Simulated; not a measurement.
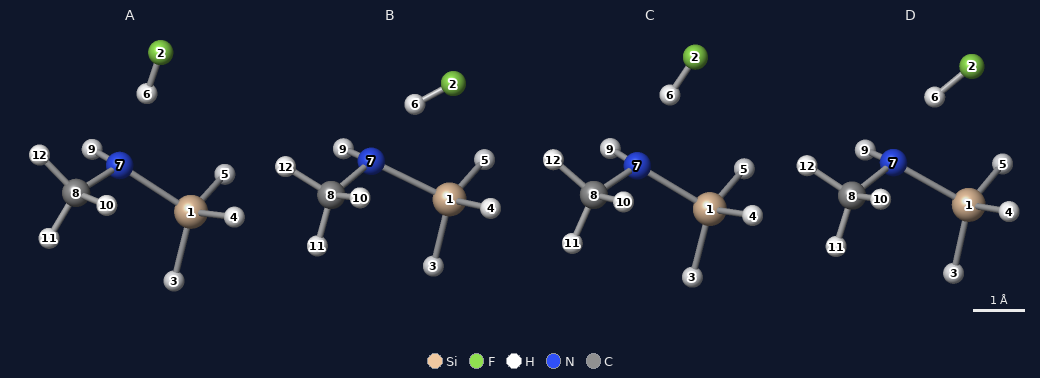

4 geometries from one relaxation of CH8FNSi (started from a transition state, displaced along its imaginary mode), in shuffled order. The picture is a ball-and-stick view, seen at a tilt.

The calculation used an electronic-structure code, RKS PBE0-D4/def2-TZVP. (force threshold 0.005 eV/Å; at most 200 steps)

Put them in the order of the run, from the start to the converged end.

Answer. B, D, C, A. They are steps 0, 2, 4, 13, at +14.3 kcal/mol, +1.80 kcal/mol, +0.56 kcal/mol relative to the last. The atom that moves furthest after the best rigid fit is F2 (1.00 Å). Largest moves by element: F 1.00 Å, H 0.37 Å, Si 0.27 Å, N 0.19 Å, C 0.11 Å. Among the contacts that change: Si1–F2 2.505 → 3.567 Å, Si1–H6 2.182 → 2.739 Å, H6–N7 1.489 → 1.660 Å, F2–H6 0.880 → 0.961 Å. Among the angles between lasting bonds that change: H3–Si1–N7 106.2° → 112.4°, H4–Si1–N7 109.6° → 107.2°. Over 11 accepted moves (13 points after the start) the energy falls by 14.3 kcal/mol. Largest force component: 5.3 eV/Å at the start, 0.0048 eV/Å at the end. The line search rejected the trial steps at points 6, 9 of the run, counted from 0. The run took 29 s on 4 threads of Arm Neoverse V2, with other jobs on the host.
